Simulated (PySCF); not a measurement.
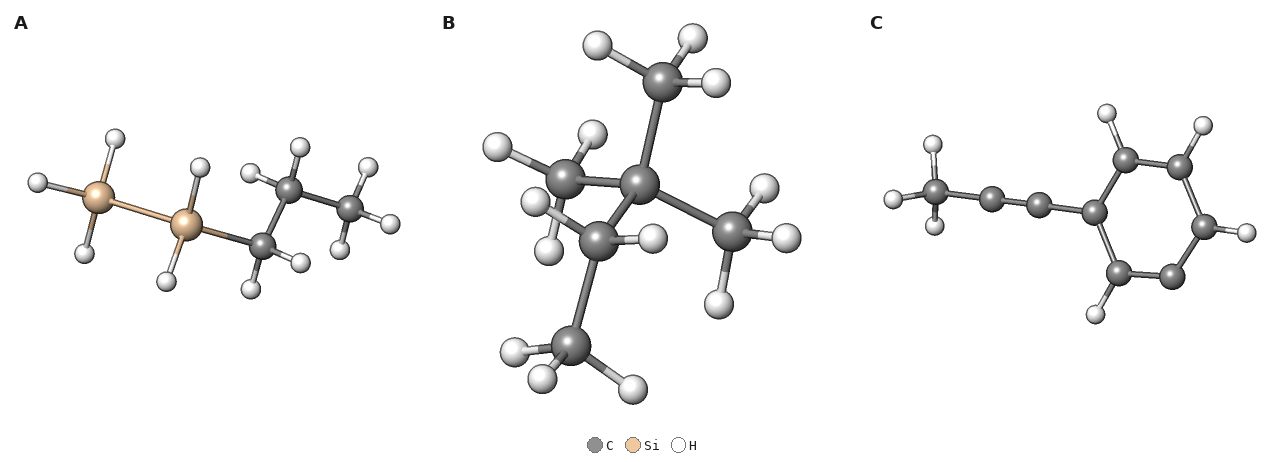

(Drawn from a calculation with PySCF.)

```xyz
16
charge 0, multiplicity 2
C    -3.6895    0.3631   -0.0752
C    -2.2507    0.1703   -0.0466
C    -1.0462    0.0120   -0.0198
C     0.3676   -0.1851    0.0132
C     0.9051   -1.4906    0.0992
C     2.2723   -1.6028    0.1266
C     3.1745   -0.5642    0.0787
C     2.6295    0.7247   -0.0062
C     1.2501    0.9103   -0.0385
H    -3.9512    1.3337   -0.5248
H    -4.1137    0.3388    0.9413
H    -4.1844   -0.4256   -0.6633
H     0.2380   -2.3547    0.1407
H     4.2558   -0.7212    0.1047
H     3.2936    1.5923   -0.0477
H     0.8341    1.9171   -0.1052
```

Question: Which picture belongs to the input above?

Answer: C. The file holds C9H7, `CC#Cc1c[c]ccc1`.

Run times: 3 timed runs behind this (inputs of 16 to 20 atoms) took 37 s to 2.5 min of wall time each, on one thread (processor not recorded).
